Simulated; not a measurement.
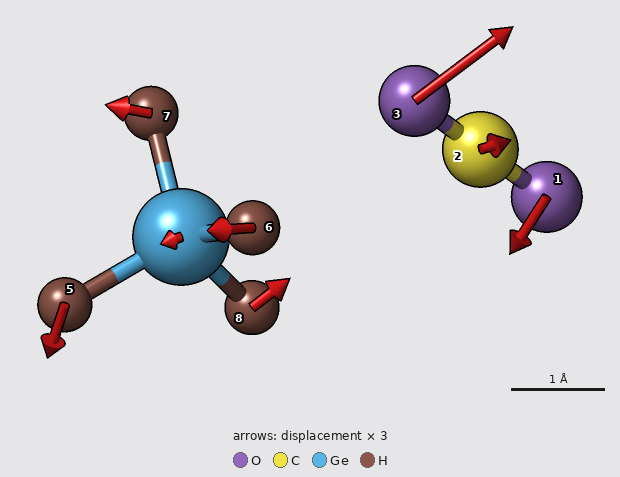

A relaxation of CH4GeO2 (coarse preliminary run). The starting structure is drawn; red arrows show the displacements, magnified 3 times. The two geometries are superimposed by the best rigid fit.

Style: ball-and-stick. Shown at a tilt.

Computed with RKS PBE-D4/def2-SVP.

Input file:
```yaml
crystal:
  periodic: [false, false, false]
  atoms:
    - {symbol: O, position_ang: [-0.260600, -0.471500, -3.071900]}
    - {symbol: C, position_ang: [-0.009700, 0.261000, -2.231400]}
    - {symbol: O, position_ang: [0.239300, 1.003800, -1.396700]}
    - {symbol: Ge, position_ang: [0.009400, -0.146100, 1.331200]}
    - {symbol: H, position_ang: [-0.064100, -0.707700, 2.707100]}
    - {symbol: H, position_ang: [1.409100, 0.242700, 1.044900]}
    - {symbol: H, position_ang: [-0.895100, 1.020900, 1.236000]}
    - {symbol: H, position_ang: [-0.428400, -1.203200, 0.380800]}
basis:
  gaussian: {orbitals: def2-SVP}
hamiltonian: {xc: pbe, dispersion: d4}
relax: {f_tol: 0.03, max_steps: 250}
```

Command:
```bash
dft run in.yaml --threads 4 --pin off --events-out ev --progress --plain --max-ram 9574MiB
```

### Atoms of which element are displaced furthest, and by how much?

Oxygen: up to 0.45 Å, against 0.24 Å for hydrogen.

### What did the optimiser do to the structure, and how much energy did it gain?

After 12 accepted moves (13 points after the start) the energy has fallen by 6.98 kcal/mol. The largest force component goes from 2.6 to 0.026 eV/Å. The line search rejected the trial step at point 7 of the run, counted from 0. The forces were under the threshold at step 6 (counted from 0), but the run went on from there. The largest move after the best rigid fit is that of O3, 0.45 Å. By element the largest moves are O 0.45 Å, H 0.24 Å, C 0.13 Å, Ge 0.09 Å. Near-neighbour distances that change, for instance: Ge4–H6 1.481 → 1.547 Å, Ge4–H5 1.488 → 1.549 Å, O1–C2 1.143 → 1.174 Å, C2–O3 1.145 → 1.175 Å.

Limits of the set-up: the start holds two separate molecules, 2.8 Å apart at their closest, whose relative position is a soft coordinate.

The run behind this (8 atoms in its input) took 10 s of wall time on 4 threads of Arm Neoverse V2. The host was shared, so the time is rough. The program was a development build.
